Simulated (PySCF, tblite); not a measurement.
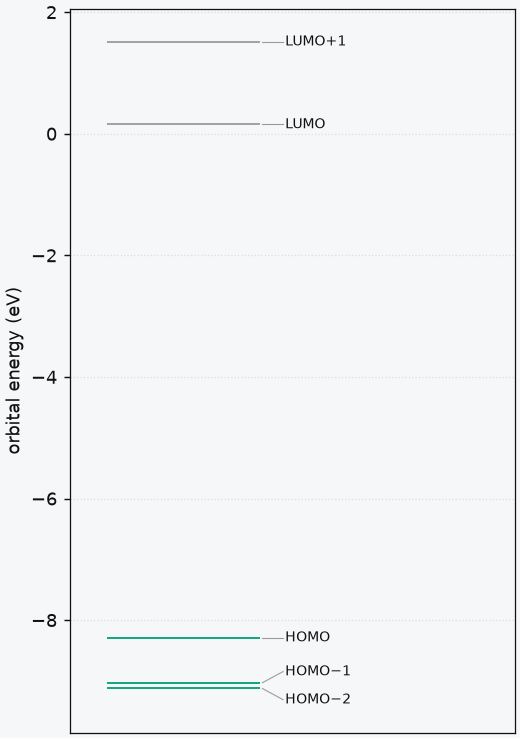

Kohn-Sham orbital energies near the frontier, CAM-B3LYP/def2-SVPD, PySCF 2.14.0, at a GFN2-xTB geometry (a minimum by its frequencies), isolated molecule; empty levels in grey, levels within 0.03 eV side by side.

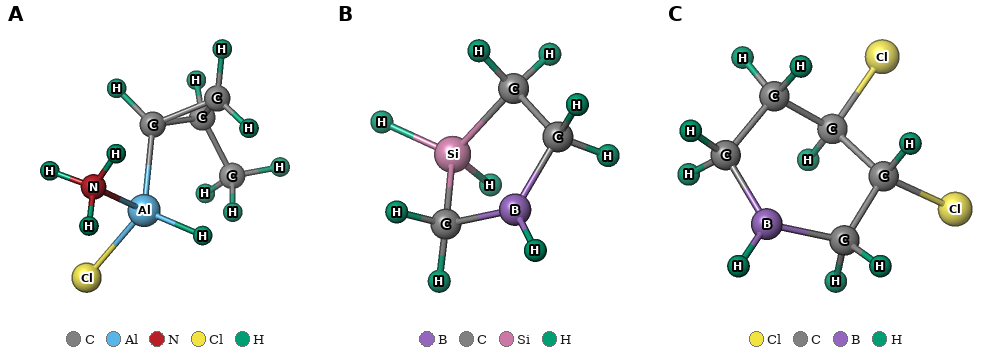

Which molecule has this level scheme? Choose among the lettered structures.

Structure A, C₄H₁₁AlClN, SMILES C[C@@H]1C[C@@H]1[Al@@H-]([NH3+])[Cl], singlet. HOMO −8.29 eV, LUMO 0.15 eV, separation 8.44 eV.

Caveats: the tight-binding geometry is rougher than a DFT one and adds to the error; one conformer of a flexible molecule; empty levels above zero depend strongly on the basis.
